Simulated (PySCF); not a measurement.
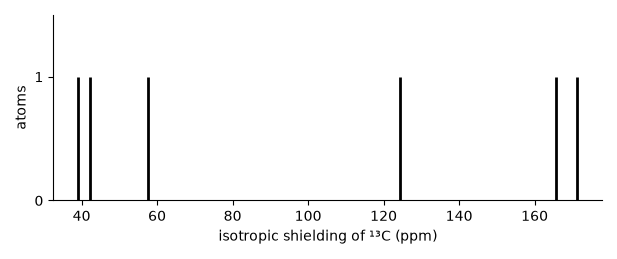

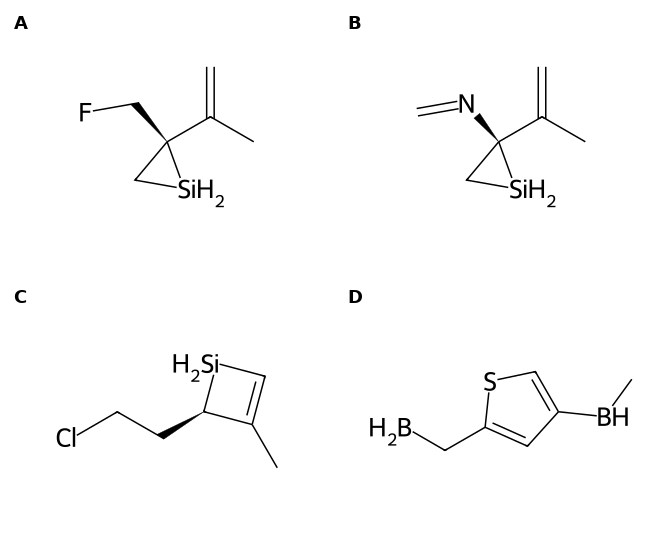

The sticks are computed shieldings of one of the molecules, for one fixed geometry (GFN2-xTB) with near-equal lines merged to their mean. Low shielding means a high chemical shift. Method: GIAO PBE0/pcSseg-1 NMR shielding, non-relativistic, gas phase (PySCF 2.14.0).

Question: Which molecule gives this pattern?

Answer: B, `C=N[C@]1(C(=C)C)C[SiH2]1`. Its 6 C atoms give lines at 39.1, 42.2, 57.5, 124.3, 165.6, 171.3 ppm.

The geometry is semi-empirical. Around B, Si such bond lengths and angles can be off by a tenth of an ångström or more and by several degrees, and values that hang on the shape move with them.

Timing: 4 timed runs behind this (PBE0/pcSseg-1 NMR shielding; inputs of 19 atoms) took 68 to 90 s of wall time each, on one thread of Arm Neoverse N1. The hosts were shared with other jobs, which can slow a run.
